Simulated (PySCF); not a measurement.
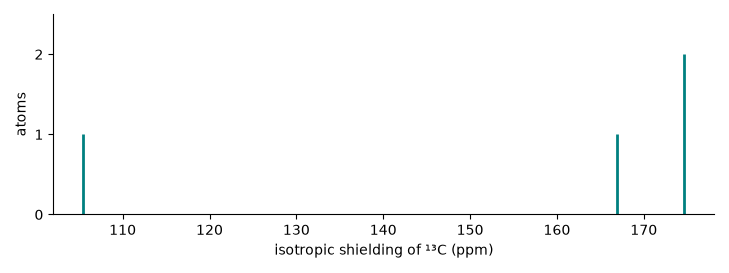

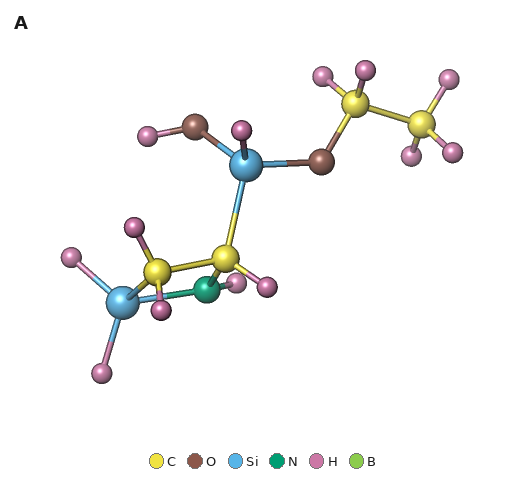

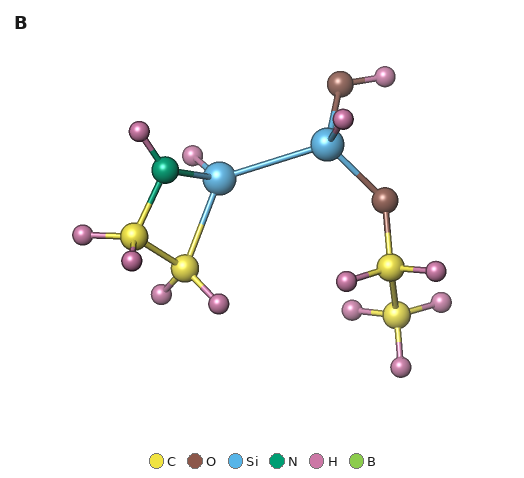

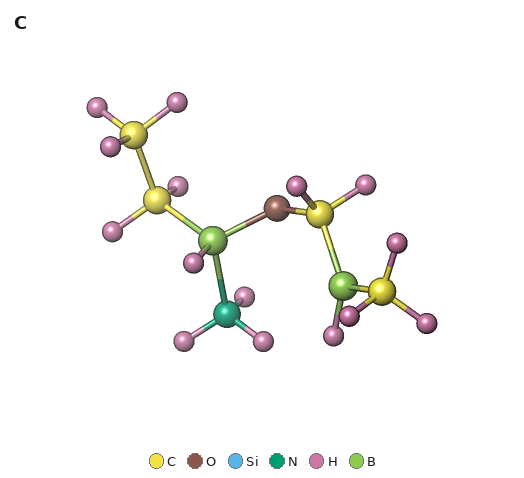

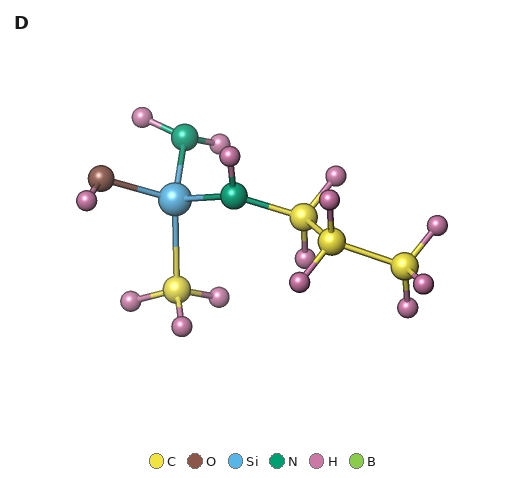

The sticks are computed shieldings of one of the molecules, for one fixed geometry (GFN2-xTB) with near-equal lines merged to their mean. Low shielding means a high chemical shift. Method: GIAO PBE0/pcSseg-1 NMR shielding, non-relativistic, gas phase (PySCF 2.14.0).

### Match the spectrum to a structure.

C, `CBCO[B@H-]([NH3+])CC`. Its 4 C atoms give lines at 105.5, 166.9, 174.7 (2 atoms) ppm.

The geometry is semi-empirical. Around B, Si such bond lengths and angles can be off by a tenth of an ångström or more and by several degrees, and values that hang on the shape move with them.

Cost: 4 timed runs behind this (PBE0/pcSseg-1 NMR shielding; inputs of 22 to 23 atoms) needed 71 s to 1.8 min of wall time each, on one thread of Intel Xeon at 2.5 GHz or Intel Xeon at 2.7 GHz. The hosts were shared, so the times are rough.
